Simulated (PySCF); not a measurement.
## Electronic structure of C3H8FNSi in real space

```xyz
14

F     0.7406    2.3028    1.3469
Si    0.4165    1.4749   -0.0031
C     1.2756   -0.2085   -0.1473
C     0.1920   -1.2062    0.2739
C    -1.1581   -0.6516   -0.1785
N    -1.1324    0.7672    0.1289
H     0.6738    2.4362   -1.0631
H     1.5698   -0.3941   -1.1799
H     2.1678   -0.3224    0.4636
H     0.3632   -2.2013   -0.1386
H     0.1848   -1.2809    1.3620
H    -1.2995   -0.8255   -1.2548
H    -1.9831   -1.1325    0.3550
H    -2.0117    1.2414    0.0127
```

Geometry: GFN2-xTB.

The calculation used PBE0/def2-SVPD, SCF density, gas phase in PySCF.

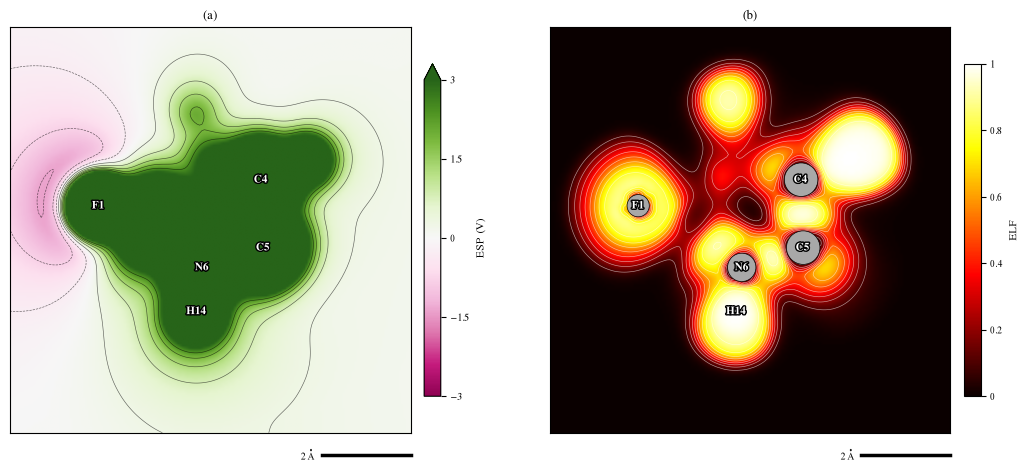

Figure 1. (a) molecular electrostatic potential; (b) electron localisation function on the plane of atoms C4, C5 and N6. Grey discs cover the atomic cores in the ELF map.

### What does the map show?

Atoms in the plane: F, C, N and H.
C–N (1.45 Å): the ELF peaks at about 0.95 between the atoms, as expected for a shared electron pair.
C–C (1.53 Å): the ELF peaks at about 0.95 between the atoms, as expected for a covalent bond.
N–H (1.01 Å): the ELF climbs to about 1 towards the hydrogen, as it does in any bond to H (a covalent bond by its length).
The ELF also peaks beside F1, away from the bonds: lone-pair regions.
In this plane, outside the dense part of the molecule, the potential is most negative (−1.4 V) near F1.

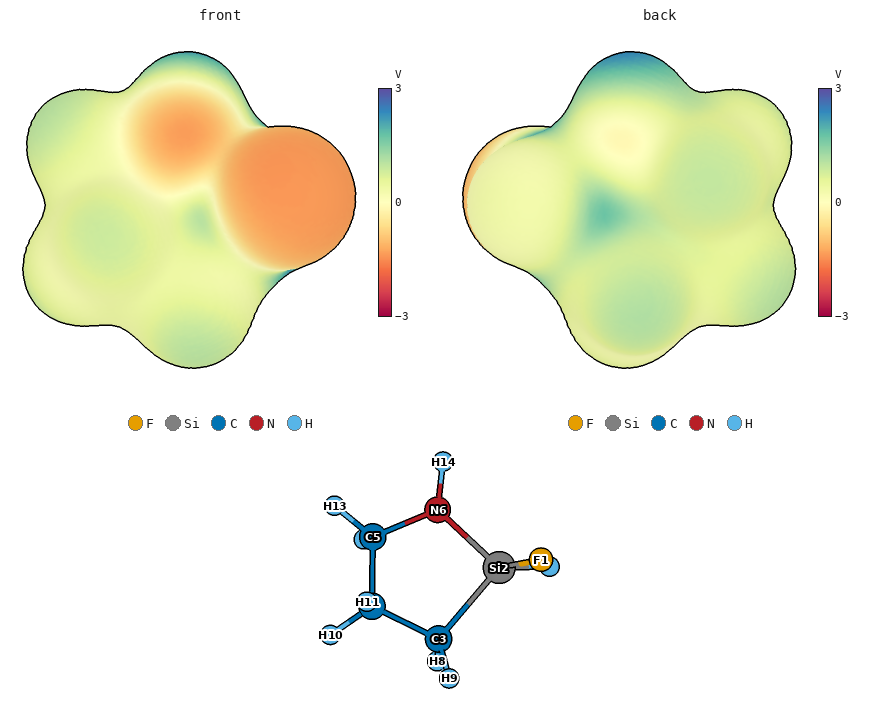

Figure 2. The electrostatic potential painted on the density surface at 0.004 e/bohr³, seen from the front and from behind; the colour scale runs from red (negative) to blue (positive). The bare structure is drawn below in the same view.

### Describe the electrostatic potential map.

The most negative region (about −1.4 V) lies over F1, the most positive (about +2.3 V) over Si2 and H14.

Cost: the TDDFT PBE0/def2-SVPD run behind this (14 atoms in its input) took 34 s (wall time) on one thread of Arm Neoverse V1, with a peak memory of 0.7 GiB. The host was shared with other jobs, which can slow a run.
